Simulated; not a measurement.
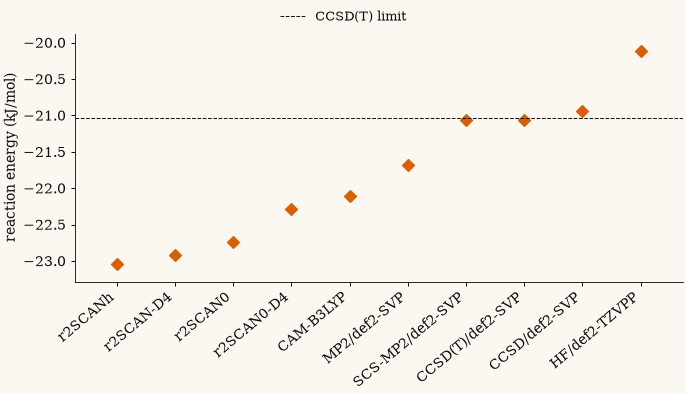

Electronic reaction energy of BNH₄SeO (NB(O)[SeH]) + BNH₄ (BN) → BNH₄Se (NB[SeH]) + BNH₄O (NBO) (SMILES in brackets) at several levels (functionals in def2-TZVPP unless a basis is named), isolated molecules at PBE0-D4 triple-zeta geometries, minima by their frequencies, no zero-point or thermal terms. The line is frozen-core CCSD(T) at the basis limit (MP2 extrapolated from triple and quadruple zeta, plus CCSD(T) less MP2 in a smaller set). No dispersion term is added to r2SCANh, r2SCAN0 and CAM-B3LYP. The distance of MP2/def2-SVP, SCS-MP2/def2-SVP, CCSD(T)/def2-SVP and CCSD/def2-SVP to the limit includes basis error.

### What range do the values span, the line included?

From −23.0 kJ/mol (r2SCANh) to −20.1 kJ/mol (HF/def2-TZVPP).

### What do zero-point energy and temperature add?

Zero-point change 3.1 kJ/mol; at 298.15 K and 1 bar the CCSD(T) limit plus thermal terms gives an enthalpy of reaction of −19.2 and a free energy of −20.4 kJ/mol (harmonic PBE0-D4 modes, ideal gas).

Known limits of this run: no scalar relativity up to krypton; outer-core shells are correlated without core-valence functions, which makes the correlated values less sure.
